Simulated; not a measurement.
# ZnHI: relaxing a made-up structure, part 2 of 2

This structure for ZnHI is made up. Its elements were placed in a known structure type with a cell scaled to their sizes. What cell does the guess relax to, and how far off was it?

DFT, PBE, plane-wave PAW, files of the set soft_1, scalar-relativistic, no spin, cell and ions relaxed at zero pressure; PAW set soft_1 (the session's first sound run).

So far: Set-up; Relaxing cell and atoms. The relaxed cell has a = 3.583, c = 9.796 Å (conventional setting).

### 3. Bands of the relaxed cell

A second self-consistent run takes a narrower smearing and the mesh shown in its input; the bands follow along the standard path of the relaxed lattice.

This step: DFT, PBE, plane-wave PAW, files of the set soft_1, scalar-relativistic, no spin, bands and density of states at the relaxed cell; PAW set soft_1.

File input.yaml:

```yaml
crystal:
  lattice:
    - [3.5827940701, 0.0, 0.0]
    - [0.0, 3.5827940701, 0.0]
    - [0.0, 0.0, 9.7960310399]
  atoms:
    - { symbol: I, position: [0.5, 0.0, 0.2819404712] }
    - { symbol: I, position: [0.0, 0.5, 0.7180595288] }
    - { symbol: Zn, position: [0.5, 0.0, 0.9020000208] }
    - { symbol: Zn, position: [0.0, 0.5, 0.0979999792] }
    - { symbol: H, position: [0.5, 0.5, 0.0] }
    - { symbol: H, position: [0.0, 0.0, 0.0] }
kpoints:
  mp_grid: { grid: [8, 8, 4] }
  band_path:
    path:
      - [[0.0, 0.0, 0.0], [0.0, 0.5, 0.0], [0.5, 0.5, 0.0], [0.0, 0.0, 0.0], [0.0, 0.0, 0.5], [0.0, 0.5, 0.5], [0.5, 0.5, 0.5], [0.0, 0.0, 0.5]]
      - [[0.0, 0.5, 0.0], [0.0, 0.5, 0.5]]
      - [[0.5, 0.5, 0.0], [0.5, 0.5, 0.5]]
    npoints: 8
scf:
  occupations: { method: fermi_dirac, width: 0.03 }
  n_extra_bands: 10
hamiltonian:
  xc: pbe
  pseudopotentials: { kind: paw, paw: { folder: soft_1 } }
output:
  forces: true
  stress: true
  write_bands: true
  dos: { projected: true }
  write_density: true
  write_potential: true
  elf: true
  volumetric_format: npy
```

The run is started by

```sh
$ dft run input.yaml --threads 4 --pin off --max-ram 10240MiB --backend cpu --events-out ev --progress --plain --runs-dir out
```

Numbers of over 12 decimals in the logs are rounded to 6 here.

What it wrote:

```text
[...]
Crystal: 6 atoms, lattice volume = 125.746 Å³
Basis set: ecut = 420 eV, 2453 PW (Γ), exchange–correlation on 48×48×144 points (8 copies of the dense FFT grid, shifted against one another)
Bands: 40, of which v1, the nominal top of the filled ones, is band 30 counted from 1 (29 counted from 0)
Symmetry: 16 space group operations
[...]
k-points: 45 of 256
[...]
SCF iter   1: F=—  HF=-21700.838453 eV  |F-HF|=—  |Δ(HF+E_count)|=         —  Δρ=9.31e-2  dr2=4.51e1  ethr=3.10e-3  ⟨swp⟩=8.1  Hψ=9267  notcnv=0  defer=7
[...]
SCF iter  10: F=-21694.615520 eV  HF=-21694.615520 eV  |F-HF|=4.33e-8  |Δ(HF+E_count)|=   8.52e-7  Δρ=4.38e-6  dr2=4.41e-8  ethr=1.67e-10  ⟨swp⟩=19.2  Hψ=17333  notcnv=0
SCF 1 converged in 10 iterations: F = -21694.615520 eV  dr2 = 4.41e-8
[...]
NSCF: frozen V_eff on 75 k-points
SCF converged after 10 iterations
Free energy (F): -21694.615520 eV
[...]
Internal energy: -21694.612785 eV  (E = F + TS)
E sigma→0 (E₀):  -21694.614153 eV
Entropy (-TS):   -0.002735 eV (-0.456 meV/atom)
Fermi energy:    6.188744 eV
[...]
--- Forces (eV/Å), atoms counted from 1 ---
  atom   1  I      0.00000000     0.00000000     0.01551459
  atom   2  I      0.00000000     0.00000000    -0.01551459
  atom   3  Zn     0.00000000     0.00000000     0.01273062
  atom   4  Zn     0.00000000     0.00000000    -0.01273062
  atom   5  H      0.00000000     0.00000000     0.00000000
  atom   6  H      0.00000000     0.00000000     0.00000000
  max |Σ_I F_I| component: 1.73e-18 eV/Å
--- Stress (GPa, compression-positive) ---
       -0.110940       0.000000       0.000000
        0.000000      -0.110940       0.000000
        0.000000       0.000000       0.092498
  P = ⅓ Tr σ = -0.0431 GPa (-0.431 kbar)
--- Band table (eV; the first three rows and the last of 45) ---
  k-point 0: bands = [... 26 lower, 5.6600, 5.8557, 5.8557, 6.3557, 7.8163, 9.3245, 11.0169, 11.0169, ... 6 higher]
  k-point 1: bands = [... 26 lower, 5.6782, 5.8352, 5.8352, 6.3559, 7.5506, 9.4495, 11.0360, 11.0360, ... 6 higher]
  k-point 2: bands = [... 26 lower, 5.7031, 5.8081, 5.8081, 6.3559, 7.2883, 9.5541, 11.0554, 11.0554, ... 6 higher]
  k-point 44: bands = [... 26 lower, 4.0714, 4.0714, 4.3532, 4.3532, 5.3968, 5.3968, 9.1980, 9.1980, ... 6 higher]
```

Elapsed: 6 s, on 4 threads of Arm Neoverse V2, shared host; peak memory 0.55 GiB; 23 s of CPU time.

In the SCF lines HF is the Harris–Foulkes energy and dr2 the Hartree energy of the density residual, in eV; the loop may stop once dr2 is under the threshold and the program's other checks hold. Hψ counts applications of the Hamiltonian.

Numbers from this step:

| Quantity | Value |
| --- | --- |
| free energy | -21694.6155 eV |
| energy at zero smearing | -21694.6142 eV |
| smearing term TS | 0.002735 eV |
| Fermi energy | 6.189 eV |
| pressure | -0.04313 GPa |

bands.tsv at the labelled points (eV, zero at the Fermi level; the bands that come nearest the Fermi level along the path):

| point | band 27 | band 28 | band 29 | band 30 | band 31 | band 32 | band 33 | band 34 |
| --- | --- | --- | --- | --- | --- | --- | --- | --- |
| Γ | -0.53 | -0.33 | -0.33 | 0.17 | 1.63 | 3.14 | 4.83 | 4.83 |
| X | -1.51 | -1.51 | 0.32 | 0.32 | 2.17 | 2.17 | 5.97 | 5.97 |
| M | -2.20 | -2.20 | -1.81 | -1.81 | -0.86 | -0.86 | 3.19 | 3.19 |
| Γ | -0.53 | -0.33 | -0.33 | 0.17 | 1.63 | 3.14 | 4.83 | 4.83 |
| Z | -0.49 | -0.38 | -0.38 | 0.17 | 1.10 | 3.37 | 4.87 | 4.87 |
| R | -1.69 | -1.69 | 0.32 | 0.32 | 2.45 | 2.45 | 6.16 | 6.16 |
| A | -2.12 | -2.12 | -1.84 | -1.84 | -0.79 | -0.79 | 3.01 | 3.01 |
| Z | -0.49 | -0.38 | -0.38 | 0.17 | 1.10 | 3.37 | 4.87 | 4.87 |
| X | -1.51 | -1.51 | 0.32 | 0.32 | 2.17 | 2.17 | 5.97 | 5.97 |
| R | -1.69 | -1.69 | 0.32 | 0.32 | 2.45 | 2.45 | 6.16 | 6.16 |
| M | -2.20 | -2.20 | -1.81 | -1.81 | -0.86 | -0.86 | 3.19 | 3.19 |
| A | -2.12 | -2.12 | -1.84 | -1.84 | -0.79 | -0.79 | 3.01 | 3.01 |

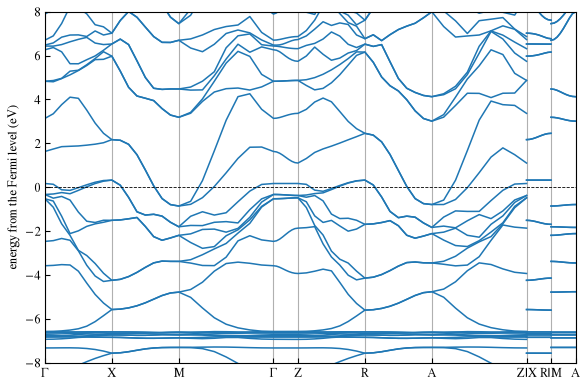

Bands along the path. 12 bands lie wholly below the window drawn.

Counts of states for the cell as run, both spins, by energy window (eV from the Fermi level):

```
from  to  total
  -8  -7   3.51
  -7  -6  17.05
  -6  -5   1.24
  -5  -4   1.23
  -4  -3   3.25
  -3  -2   1.82
  -2  -1   4.73
  -1   0   2.85
   0   1   0.86
   1   2   1.45
   2   3   0.70
   3   4   1.25
   4   5   2.69
   5   6   2.34
```

Below -8 eV lie 24.5 more states.

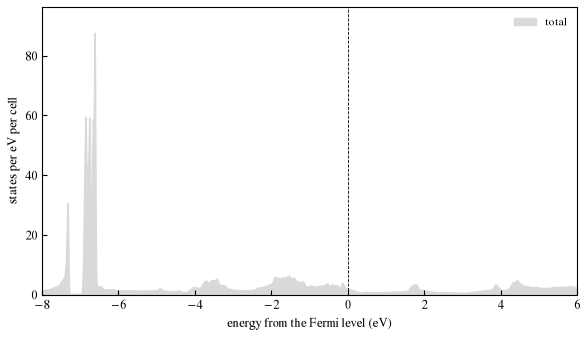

Total density of states, smoothed over about 0.04 eV.

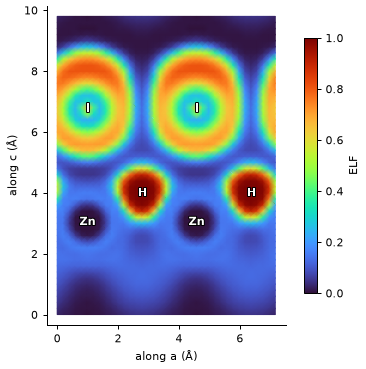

ELF in the ac plane at fractional y = 0.000, with atoms of I and Zn and H within 0.2 Å of it. It is the smooth field of the valence electrons, not physical close to the nuclei. The map starts off the cell's origin, so that atoms lie inside it.

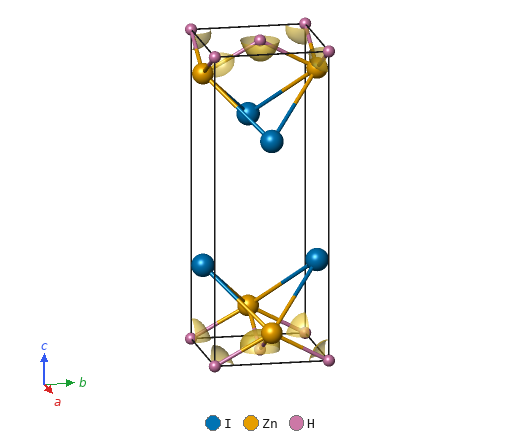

Surface of ELF = 0.85.

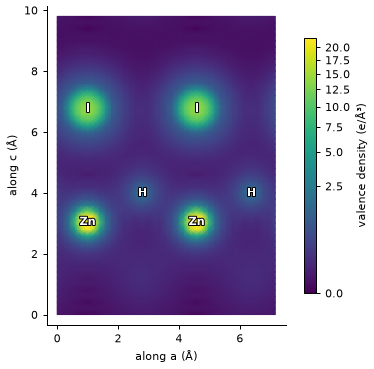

Valence density in the ac plane at fractional y = 0.000, with atoms of I and Zn and H within 0.2 Å of it. It is the smooth field of the valence electrons, not physical close to the nuclei. The map starts off the cell's origin, so that atoms lie inside it. The colour scale is stretched toward low values.

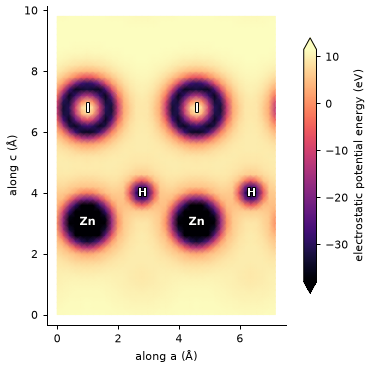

Electrostatic potential energy in the ac plane at fractional y = 0.000, with atoms of I and Zn and H within 0.2 Å of it. With pseudopotentials it is smooth inside the atoms' cores, unlike the true potential. The map starts off the cell's origin, so that atoms lie inside it.

### 4. What came out

```json
{"space group, relaxed": "P4/nmm", "conventional cell": "a = 3.583, b = 3.583, c = 9.796 Å; α = 90.0°, β = 90.0°, γ = 90.0°", "volume per atom": "20.96 Å³ (guess 22.61)"}
```

In words: ZnHI relaxes to P4/nmm with a = 3.583, b = 3.583 and c = 9.796 Å. The guessed volume was 8 % too large. The space group P4/nmm was held in the relaxation, so the end point is a stationary structure within it and may be a saddle against distortions or other arrangements. Bands cross the Fermi level, so it is a metal or semimetal at this level. On the 8×8×4 mesh with the narrower smearing (relaxed on 7×7×3) the largest force component is 0.016 eV/Å and the largest stress component is 0.111 GPa, against the relaxation's thresholds of 0.015 eV/Å and 0.05 GPa. The cutoff wasn't tested. A vector of the cell changed its length by 15 %, more than the volume shows. Spin-orbit coupling is left out, which can matter for elements this heavy. No dispersion term is used, so weakly bound directions may come out too long. Nothing here tests whether the compound is stable against decomposition.

[Logs are printed without paths, hosts, clocks, repeated set-up lines and the standing remarks that a program may print on its own settings, such as how far it seeks lower states.]

[Hosts, paths, dates, database ids (printed as entryN), source tags and the programs' standing remarks are cut or masked in the printed files.]
